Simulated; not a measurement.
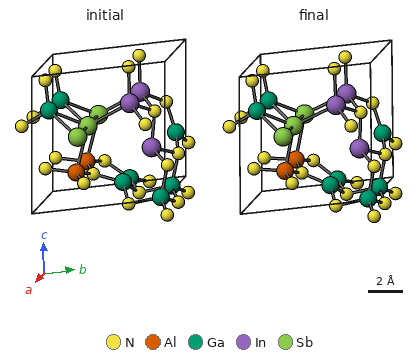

The structure of a crystal of Al₂In₃Ga₇Sb₂N₁₀ (a generated structure, set up in P1) (coarse preliminary run) before (left) and after (right) a relaxation, at one scale.

A ball-and-stick model of the cell of the calculation, seen slightly off an axis.

Case: elements placed on the zinc blende lattice at random, relaxed further on a centred mesh.

Level of theory: DFT PBE, scalar-relativistic, plane waves, PAW. (plane-wave cutoff 420 eV; k-point mesh 4 × 3 × 3; occupations gaussian; smearing width 0.1 eV; no spin polarisation; cell and atoms relaxed; force threshold 0.04 eV/Å; at most 25 steps)

> Summarise the run.

The largest move relative to the cell is that of a Ga atom, 0.15 Å roughly along −c. Largest moves by element: Ga 0.15 Å, Al 0.14 Å, Sb 0.11 Å, N 0.09 Å, In 0.07 Å. The volume changes by −0.3 %, with a 6.514 → 6.598 Å (+1.3 %), b 8.152 → 8.066 Å (−1.0 %), c 8.374 → 8.368 Å (−0.1 %), α 86.1° → 87.1°, β 89.9° → 90.0°, γ 113.3° → 114.1°. Near-neighbour distances that change, for instance: Ga–Sb 2.896 → 2.769 Å, Al–Sb 2.976 → 2.850 Å, Ga–Sb 2.834 → 2.732 Å, Ga–Sb 2.859 → 2.768 Å. Among the angles between lasting bonds that change: Al–Sb–In 134.5° → 128.5°, Al–Sb–In 134.2° → 128.5°, N–Al–Sb 92.1° → 96.7°. Within 0.06 Å the space group is Cm at the start and Cm at the end; at a tighter tolerance small leftover displacements or strains of the cell lower it. Over 5 accepted moves (7 points after the start) the energy falls by 9.0 meV per atom. Largest force component: 0.77 eV/Å at the start, 0.012 eV/Å at the end. Pressure: 0.24 GPa at the start and −0.02 GPa at the end. The line search rejected the trial step at point 3 of the run. The SCF was repeated once at an unchanged geometry on a basis and grid sized afresh for the cell, which shifted the energy by less than 0.05 meV per atom at most.

The PBE cell relaxation behind this (24 atoms in its input) took 5 min of wall time on 4 threads of Intel Xeon Platinum 8259CL (Skylake/Cascade Lake), with a peak memory of 2 GiB. The command was `dft run input.yaml --threads 4 --pin off --max-ram 9216MiB --backend cpu --events-out ev --progress --plain --runs-dir out`. The host was shared with other jobs. The program was a development build.
